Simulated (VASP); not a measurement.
**Initial- and final-state core-level shifts of InAu15**

Aim: how the core levels of InAu15 differ from atom to atom, with and without the screening of the hole.

Main program and level: VASP 6.6.1; PBEsol; plane waves and PAW (Au, In_d), in the first sound run; inputs show where later runs differ.

## Step 1: The structure

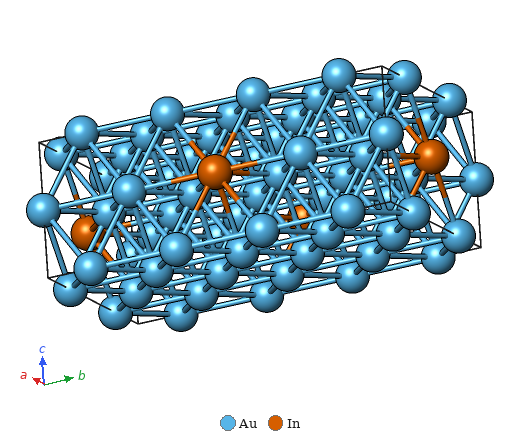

The starting structure, seen from a free direction (gold blue, indium orange). This picture shows the conventional cell, with its axes. Some periodic images of atoms are drawn too.

As a file:

```cif
data_structure
_symmetry_space_group_name_H-M 'C2/m'
_symmetry_Int_Tables_number 12
_cell_length_a 10.2964
_cell_length_b 11.8892
_cell_length_c 5.1482
_cell_angle_alpha 90.000
_cell_angle_beta 109.471
_cell_angle_gamma 90.000
_cell_volume 594.17
loop_
_atom_site_label
_atom_site_type_symbol
_atom_site_symmetry_multiplicity
_atom_site_Wyckoff_symbol
_atom_site_fract_x
_atom_site_fract_y
_atom_site_fract_z
_atom_site_occupancy
Au1 Au 8 j 0.25000 0.87500 0.50000 1
Au2 Au 4 i 0.75000 0.00000 0.00000 1
Au3 Au 4 e 0.25000 0.25000 0.00000 1
Au4 Au 4 g 0.00000 0.12500 0.00000 1
Au5 Au 4 g 0.50000 0.12500 0.00000 1
Au6 Au 4 h 0.50000 0.25000 0.50000 1
Au7 Au 2 c 0.00000 0.00000 0.50000 1
In1 In 2 d 0.50000 0.00000 0.50000 1
```

## Step 2: Relaxation

The atoms are relaxed first inside the given cell, which is kept (ISIF = 0), since local probes depend on the positions.

INCAR reads:

```
SYSTEM = InAu15
PREC = Normal
ENCUT = 330
EDIFF = 1E-05
NELM = 100
ISMEAR = 0
SIGMA = 0.1
LREAL = Auto
ALGO = Fast
GGA = PS
NBANDS = 110
LWAVE = .FALSE.
LCHARG = .FALSE.
KPAR = 8
IBRION = 2
NSW = 50
ISIF = 0
EDIFFG = -0.05
```

POSCAR reads:

```
InAu15
1.0
   -8.4069412860      0.0000000000      0.0000000000
    6.3052059645     -6.3052059645      4.2034706430
    8.4069412860      8.4069412860      0.0000000000
Au In
15 1
Direct
    0.0000000000      0.5000000000      0.1250000000
    0.0000000000      0.5000000000      0.3750000000
    0.0000000000      0.5000000000      0.6250000000
    0.0000000000      0.5000000000      0.8750000000
    0.0000000000      0.0000000000      0.0000000000
    0.0000000000      0.0000000000      0.2500000000
    0.0000000000      0.0000000000      0.5000000000
    0.0000000000      0.0000000000      0.7500000000
    0.5000000000      0.5000000000      0.1250000000
    0.5000000000      0.5000000000      0.3750000000
    0.5000000000      0.5000000000      0.6250000000
    0.5000000000      0.5000000000      0.8750000000
    0.5000000000      0.0000000000      0.0000000000
    0.5000000000      0.0000000000      0.5000000000
    0.5000000000      0.0000000000      0.7500000000
    0.5000000000      0.0000000000      0.2500000000
```

KPOINTS reads:

```
Automatic mesh
0
Gamma
7 4 7
0 0 0
```

Potentials, in the order of the species: Au and In_d (PBE family, release 64).

The run is started by

```sh
$ mpirun -np 8 vasp_std
```

What it wrote:

```text
[banner, memory and clock lines left out]
running    8 mpi-ranks, on    1 nodes
 distrk:  each k-point on    1 cores,    8 groups
 distr:  one band on    1 cores,    1 groups

 POSCAR found type information on POSCAR AuIn
 POSCAR found :  2 types and      16 ions
|                                                                             |
|           W    W    AA    RRRRR   N    N  II  N    N   GGGG   !!!           |
|           W    W   A  A   R    R  NN   N  II  NN   N  G    G  !!!           |
|           W    W  A    A  R    R  N N  N  II  N N  N  G       !!!           |
|           W WW W  AAAAAA  RRRRR   N  N N  II  N  N N  G  GGG   !            |
|           WW  WW  A    A  R   R   N   NN  II  N   NN  G    G                |
|           W    W  A    A  R    R  N    N  II  N    N   GGGG   !!!           |
|                                                                             |
|     For optimal performance we recommend to set                             |
|       NCORE = 2 up to number-of-cores-per-socket                            |
|     NCORE specifies how many cores store one orbital (NPAR=cpu/NCORE).      |
|     This setting can greatly improve the performance of VASP for DFT.       |
|     The default, NCORE=1 might be grossly inefficient on modern             |
|     multi-core architectures or massively parallel machines. Do your        |
|     Unfortunately you need to use the default for GW and RPA                |
|     calculations (for HF NCORE is supported but not extensively tested      |
|     yet).                                                                   |
|                                                                             |

|                                                                             |
|               ----> ADVICE to this user running VASP <----                  |
|                                                                             |
|     You enforced a specific xc type in the INCAR file but a different       |
|     [... a line on the potential file left out ...]
|     I HOPE YOU KNOW WHAT YOU ARE DOING!                                     |
|                                                                             |

 LDA part: xc-table for (Slater+PW92), standard interpolation
 POSCAR, INCAR and KPOINTS ok, starting setup
 FFT: planning ... GRIDC
 FFT: planning ... GRID_SOFT
 FFT: planning ... GRID
 WAVECAR not read
 entering main loop
       N       E                     dE             d eps       ncg     rms          rms(c)
DAV:   1     0.113651579441E+04    0.11365E+04   -0.65302E+04 13224   0.118E+03
DAV:   2     0.205414478842E+02   -0.11160E+04   -0.10445E+04 13808   0.312E+02
DAV:   3    -0.635760922550E+02   -0.84118E+02   -0.77507E+02 14082   0.877E+01
DAV:   4    -0.668664660116E+02   -0.32904E+01   -0.32357E+01 14546   0.180E+01
DAV:   5    -0.669698257701E+02   -0.10336E+00   -0.10305E+00 16524   0.335E+00    0.288E+01
RMM:   6    -0.619182813933E+02    0.50515E+01   -0.13680E+01 13200   0.118E+01    0.185E+01
RMM:   7    -0.616919580601E+02    0.22632E+00   -0.18983E+00 13402   0.448E+00    0.889E+00
RMM:   8    -0.616590391834E+02    0.32919E-01   -0.21146E-01 16488   0.226E+00    0.605E-01
RMM:   9    -0.616612351280E+02   -0.21959E-02   -0.65959E-02 16179   0.815E-01    0.215E-01
RMM:  10    -0.616619181726E+02   -0.68304E-03   -0.14210E-02 18508   0.444E-01    0.156E-01
RMM:  11    -0.616620233828E+02   -0.10521E-03   -0.19773E-03 17156   0.148E-01    0.865E-02
RMM:  12    -0.616620378371E+02   -0.14454E-04   -0.38443E-04 17933   0.650E-02    0.535E-02
RMM:  13    -0.616620296730E+02    0.81640E-05   -0.11066E-04 13973   0.343E-02    0.295E-02
RMM:  14    -0.616620300441E+02   -0.37104E-06   -0.22031E-05  8052   0.176E-02
   1 F= -.61662030E+02 E0= -.61651674E+02  d E =-.616620E+02
 curvature:   0.00 expect dE= 0.000E+00 dE for cont linesearch  0.000E+00
 trial: gam= 0.00000 g(F)=  0.571E-02 g(S)=  0.000E+00 ort = 0.000E+00 (trialstep = 0.100E+01)
 search vector abs. value=  0.571E-02
 bond charge predicted
       N       E                     dE             d eps       ncg     rms          rms(c)
DAV:   1    -0.616653202022E+02   -0.32905E-02   -0.17751E+00 13930   0.325E+00    0.191E-01
RMM:   2    -0.616667438185E+02   -0.14236E-02   -0.14565E-02 13710   0.490E-01    0.795E-02
RMM:   3    -0.616670009240E+02   -0.25711E-03   -0.37497E-03 22135   0.249E-01    0.579E-02
RMM:   4    -0.616669467773E+02    0.54147E-04   -0.27037E-04 13595   0.535E-02    0.330E-02
RMM:   5    -0.616669385478E+02    0.82296E-05   -0.66477E-05 12801   0.271E-02
   2 F= -.61666939E+02 E0= -.61656582E+02  d E =-.490850E-02
[...]
3 F= -.61670842E+02 E0= -.61660481E+02  d E =-.881232E-02
 curvature:  -1.30 expect dE=-0.103E-02 dE for cont linesearch -0.987E-03
 ZBRENT: increasing intervall
 opt :   4.7621  next Energy=   -61.671474 (dE=-0.944E-02)
 bond charge predicted
       N       E                     dE             d eps       ncg     rms          rms(c)
DAV:   1    -0.616612554558E+02    0.95874E-02   -0.11175E+01 13236   0.816E+00    0.478E-01
RMM:   2    -0.616701000108E+02   -0.88446E-02   -0.90434E-02 13460   0.121E+00    0.197E-01
RMM:   3    -0.616716451844E+02   -0.15452E-02   -0.22381E-02 22440   0.609E-01    0.145E-01
RMM:   4    -0.616713132439E+02    0.33194E-03   -0.15543E-03 13700   0.128E-01    0.829E-02
RMM:   5    -0.616712557198E+02    0.57524E-04   -0.41042E-04 14433   0.662E-02    0.386E-02
RMM:   6    -0.616712563456E+02   -0.62583E-06   -0.72808E-05 13889   0.329E-02
   4 F= -.61671256E+02 E0= -.61660882E+02  d E =-.922630E-02
 curvature:  -0.83 expect dE=-0.587E-03 dE for cont linesearch -0.457E-03
 trial: gam= 0.00000 g(F)=  0.704E-03 g(S)=  0.000E+00 ort =-0.177E-02 (trialstep = 0.175E+01)
 search vector abs. value=  0.704E-03
 reached required accuracy - stopping structural energy minimisation
```

Wall time 12 min (8 MPI ranks of AMD EPYC 7R43, shared host); peak memory 6 GiB; 1.7 h of CPU time.

Lines that name or quote the potential files are left out of all logs, and their timing lines are given in words.

OUTCAR, selected parts (step 2):

```text
ion  position               nearest neighbor table
   1  0.000  0.500  0.125-   7 2.97  16 2.97   8 2.97  13 2.97  10 2.97  14 2.97   8 2.97  12 2.97
                             2 2.97   4 2.97  15 2.97   7 2.97
   2  0.000  0.500  0.375-   8 2.97  14 2.97   5 2.97  16 2.97  11 2.97   5 2.97  15 2.97   9 2.97
                             1 2.97  13 2.97   3 2.97   8 2.97
   3  0.000  0.500  0.625-   5 2.97  15 2.97   6 2.97  14 2.97  12 2.97  13 2.97   6 2.97  10 2.97
                             2 2.97   4 2.97  16 2.97   5 2.97
   4  0.000  0.500  0.875-   6 2.97  13 2.97   7 2.97  15 2.97   9 2.97   7 2.97  16 2.97  11 2.97
                             1 2.97  14 2.97   3 2.97   6 2.97
   5  0.000  0.000  0.000-   2 2.97   9 2.97   3 2.97  12 2.97   3 2.97  10 2.97  16 2.97  15 2.97
                             6 2.97  11 2.97   8 2.97   2 2.97
   6  0.000  0.000  0.250-   3 2.97  10 2.97   4 2.97   9 2.97   4 2.97  11 2.97  14 2.97  13 2.97
                             5 2.97   7 2.97  12 2.97   3 2.97
   7  0.000  0.000  0.500-   4 2.97  11 2.97   1 2.97  10 2.97   1 2.97  12 2.97  15 2.97  16 2.97
                             6 2.97   9 2.97   8 2.97   4 2.97
   8  0.000  0.000  0.750-   1 2.97  12 2.97   2 2.97  11 2.97   9 2.97   2 2.97  13 2.97  14 2.97
                             5 2.97  10 2.97   7 2.97   1 2.97
   9  0.500  0.500  0.125-  14 2.97   6 2.97   5 2.97  15 2.97   7 2.97  10 2.97  12 2.97   4 2.97
                             2 2.97   8 2.97  15 2.97  14 2.97
  10  0.500  0.500  0.375-  15 2.97   7 2.97   6 2.97  13 2.97   8 2.97   9 2.97  11 2.97   1 2.97
                             5 2.97   3 2.97  13 2.97  15 2.97
  11  0.500  0.500  0.625-  13 2.97   8 2.97   7 2.97  16 2.97  16 2.97  10 2.97  12 2.97   2 2.97
                             6 2.97   4 2.97   5 2.97  13 2.97
  12  0.500  0.500  0.875-  16 2.97   5 2.97   8 2.97  14 2.97   6 2.97   9 2.97  11 2.97   3 2.97
                             7 2.97   1 2.97  14 2.97  16 2.97
  13  0.500  0.000  0.000-  10 2.97   1 2.97   4 2.97  11 2.97   6 2.97  15 2.97  16 2.97   8 2.97
                             3 2.97  11 2.97   2 2.97  10 2.97
  14  0.500  0.000  0.500-  12 2.97   3 2.97   2 2.97   9 2.97   8 2.97  15 2.97  16 2.97   6 2.97
                             1 2.97   9 2.97   4 2.97  12 2.97
  15  0.500  0.000  0.750-   9 2.97   4 2.97   3 2.97  10 2.97   5 2.97  13 2.97  14 2.97   7 2.97
                             2 2.97   1 2.97  10 2.97   9 2.97
  16  0.500  0.000  0.250-  11 2.97   2 2.97   1 2.97  12 2.97   7 2.97  13 2.97  14 2.97   5 2.97
                            12 2.97   4 2.97   3 2.97  11 2.97

  LATTYP: Found a base centered monoclinic cell.
 ALAT       =    10.2963582241
 B/A-ratio  =     1.1547005384
 C/A-ratio  =     0.5000000000
 COS(beta)  =    -0.3333333333

 Subroutine GETGRP returns: Found  4 space group operations
 (whereof  2 operations were pure point group operations)

The static configuration has the point symmetry C_1h.
 The point group associated with its full space group is C_2h.

 Found     60 irreducible k-points:

   k-points           NKPTS =     60   k-points in BZ     NKDIM =     60   number of bands    NBANDS=    110

   dimension x,y,z NGX =    40 NGY =   48 NGZ =   54
   dimension x,y,z NGXF=    80 NGYF=   96 NGZF=  108

   ENCUT  =  330.0 eV  24.25 Ry    4.92 a.u.  12.45 14.60 17.61*2*pi/ulx,y,z

   NELECT =     178.0000    total number of electrons

 k-points in reciprocal lattice and weights: Automatic mesh
   0.00000000  0.00000000  0.00000000       0.005
   0.14285714  0.00000000  0.00000000       0.010
   0.28571429  0.00000000  0.00000000       0.010
   0.42857143  0.00000000  0.00000000       0.010
   0.00000000  0.25000000  0.00000000       0.010
   0.14285714  0.25000000  0.00000000       0.010
   0.28571429  0.25000000  0.00000000       0.010
   0.42857143  0.25000000  0.00000000       0.010
  -0.42857143  0.25000000  0.00000000       0.010
[...]
0.28571429  0.50000000  0.42857143       0.010
  -0.28571429  0.50000000  0.42857143       0.020

 average (electrostatic) potential at core
       1 -64.9567       2 -64.9567       3 -64.9567       4 -64.9567       5 -64.9385
       6 -64.8489       7 -64.9385       8 -64.8489       9 -64.8790      10 -64.8790
      11 -65.0561      12 -65.0561      13 -64.9460      14 -64.9460      15 -64.8657
      16 -92.8734

 E-fermi :   8.2222

 k-point     1 :       0.0000    0.0000    0.0000
  band No.  band energies     occupation
    ...
     85       6.4959      2.00000
     86       7.1208      2.00000
     87       7.2681      2.00000
     88       7.4197      2.00000
     89       7.6733      2.00000
     90       8.9745      0.00000
     91       9.1004      0.00000
     92       9.7498      0.00000
     93       9.7949      0.00000
     94       9.8845      0.00000
    ...

 k-point     2 :       0.1429    0.0000    0.0000
  band No.  band energies     occupation
    ...
     87       7.1582      2.00000
     88       7.3525      2.00000
     89       7.3626      2.00000
     90       7.5202      2.00000
     91       7.7075      2.00000
     92       8.7706      0.00000
     93      10.5020      0.00000
     94      10.6047      0.00000
     95      10.7133      0.00000
     96      11.4181      0.00000
    ...

 k-point     3 :       0.2857    0.0000    0.0000
  band No.  band energies     occupation
    ...
     85       6.3502      2.00000
     86       6.6642      2.00000
     87       6.7440      2.00000
     88       8.0504      1.98489
     89       8.1380      1.76579
     90       8.3933      0.01552
     91       8.4401      0.00206
     92       8.6931      0.00000
     93       8.7101      0.00000
     94       9.6807      0.00000
    ...

  energy-cutoff  :      330.00
  volume of cell :      297.09
      direct lattice vectors                 reciprocal lattice vectors
    -8.406941286  0.000000000  0.000000000    -0.118949326  0.118949326  0.356847978
     6.305205964 -6.305205964  4.203470643     0.000000000  0.000000000  0.237898652
     8.406941286  8.406941286  0.000000000     0.000000000  0.118949326  0.178423989

 POSITION                                       TOTAL-FORCE (eV/Angst)
 -----------------------------------------------------------------------------------
     -4.20813     -2.08244      2.08716        -0.009145     -0.028321      0.019954
      6.30987     -0.01929      2.11631         0.009145      0.028321     -0.019954
      8.42624      2.09708      2.11631        -0.028321     -0.009145     -0.019954
      2.08244      4.20813      2.08716         0.028321      0.009145      0.019954
      0.01561      8.39133      0.00848        -0.025563      0.025563     -0.030406
      2.10174      2.10174      0.00000         0.000000      0.000000      0.000000
     10.49306     -2.08612      4.19499         0.025563     -0.025563      0.030406
      6.30521      6.30521      0.00000         0.000000      0.000000      0.000000
      0.00484     -2.09689      2.10174         0.007516      0.007516      0.000000
      2.09689     -0.00484      2.10174        -0.007516     -0.007516      0.000000
      4.18281      2.08107      2.10174         0.018414      0.018414      0.000000
      6.32587      4.22414      2.10174        -0.018414     -0.018414      0.000000
      4.18844      8.39191      0.00000         0.029206      0.029206      0.000000
      0.01503      4.21851      0.00000        -0.029206     -0.029206      0.000000
      2.10174      6.30521      0.00000         0.000000      0.000000      0.000000
     -2.10174      2.10174      0.00000         0.000000      0.000000      0.000000
 -----------------------------------------------------------------------------------
    total drift:                                0.000000      0.000000      0.000000

  FREE ENERGIE OF THE ION-ELECTRON SYSTEM (eV)
  ---------------------------------------------------
  free  energy   TOTEN  =       -61.6712563456 eV

  energy  without entropy=      -61.6505078740  energy(sigma->0) =      -61.66088211

 reached required accuracy - stopping structural energy minimisation

[... 3 further parts left out ...]
```

CONTCAR:

```
InAu15
   1.00000000000000
    -8.4069412860000003    0.0000000000000000    0.0000000000000000
     6.3052059644999998   -6.3052059644999998    4.2034706430000002
     8.4069412860000003    8.4069412860000003    0.0000000000000000
  Au              In
    15     1
Direct
     0.9976482493650329    0.4965326255417559    0.1246945308133171
     0.0023517506349670    0.5034673744582441    0.3753054691866828
     0.0023517506349670    0.5034673744582441    0.6270462814482841
     0.9976482493650329    0.4965326255417559    0.8729537185517159
     0.9993128042665618    0.0020181019290851    0.9996564021332809
     0.0000000000000000    0.0000000000000000    0.2500000000000000
     0.0006871957334382    0.9979818980709150    0.5003435978667191
     0.0000000000000000    0.0000000000000000    0.7500000000000000
     0.5000000000000000    0.5000000000000000    0.1255759750294425
     0.5000000000000000    0.5000000000000000    0.3744240249705575
     0.5000000000000000    0.5000000000000000    0.6225419497219737
     0.5000000000000000    0.5000000000000000    0.8774580502780263
     0.5000000000000000    0.0000000000000000    0.9982116281519361
     0.5000000000000000    0.0000000000000000    0.5017883718480639
     0.5000000000000000    0.0000000000000000    0.7500000000000000
     0.5000000000000000    0.0000000000000000    0.2500000000000000
```

The PAW data sets were made with PBE, which is usual practice but a small mismatch for other functionals. The run keeps the 4 symmetry operations of its start, so it cannot find a distortion of lower symmetry.

Step by step:

| step | energy less that of the first step (eV) | largest force (eV/Å) |
| --- | --- | --- |
| 1 | 0.0000 | 0.1272 |
| 2 | -0.0049 | 0.0879 |
| 3 | -0.0088 | 0.0501 |
| 4 | -0.0092 | 0.0472 |

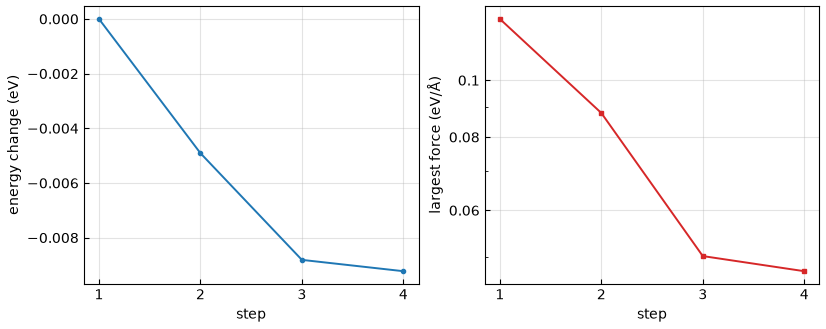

Energy and largest force along the relaxation.

The atoms that moved most (Å):

| atom | dx | dy | dz | length |
| --- | --- | --- | --- | --- |
| Au11 | -0.021 | -0.021 | 0.000 | 0.029 |
| Au12 | 0.021 | 0.021 | 0.000 | 0.029 |
| Au1 | -0.005 | 0.019 | -0.015 | 0.025 |
| Au4 | -0.019 | 0.005 | -0.015 | 0.025 |
| Au2 | 0.005 | -0.019 | 0.015 | 0.025 |
| Au3 | 0.019 | -0.005 | 0.015 | 0.025 |
| Au7 | -0.016 | 0.016 | -0.008 | 0.024 |
| Au5 | 0.016 | -0.016 | 0.008 | 0.024 |

The relaxed structure:

```cif
data_structure
_symmetry_space_group_name_H-M 'P 1'
_symmetry_Int_Tables_number 1
_cell_length_a 8.4069
_cell_length_b 9.8580
_cell_length_c 11.8892
_cell_angle_alpha 90.000
_cell_angle_beta 135.000
_cell_angle_gamma 129.762
_cell_volume 297.09
loop_
_atom_site_label
_atom_site_type_symbol
_atom_site_fract_x
_atom_site_fract_y
_atom_site_fract_z
_atom_site_occupancy
Au1 Au 0.99765 0.49653 0.12469 1
Au2 Au 0.00235 0.50347 0.37531 1
Au3 Au 0.00235 0.50347 0.62705 1
Au4 Au 0.99765 0.49653 0.87295 1
Au5 Au 0.99931 0.00202 0.99966 1
Au6 Au 0.00000 0.00000 0.25000 1
Au7 Au 0.00069 0.99798 0.50034 1
Au8 Au 0.00000 0.00000 0.75000 1
Au9 Au 0.50000 0.50000 0.12558 1
Au10 Au 0.50000 0.50000 0.37442 1
Au11 Au 0.50000 0.50000 0.62254 1
Au12 Au 0.50000 0.50000 0.87746 1
Au13 Au 0.50000 0.00000 0.99821 1
Au14 Au 0.50000 0.00000 0.50179 1
Au15 Au 0.50000 0.00000 0.75000 1
In16 In 0.50000 0.00000 0.25000 1
```

This step gave:

```
free energy (TOTEN)     : -61.6713 eV
energy at zero smearing : -61.6609 eV
Fermi energy            : 8.222 eV
```

At PBEsol, with these data sets, the largest force is down to 0.047 eV/Å.

(Continued in part 2 of 3.)

[Lines on the potential files, build, host, timing and source positions are cut from VASP's logs without a mark.]

[Logs are printed without paths, hosts, clocks, repeated set-up lines and the standing remarks that a program may print on its own settings, such as how far it seeks lower states.]

[Hosts, paths, dates, database ids (printed as entryN), source tags and the programs' standing remarks are cut or masked in the printed files.]
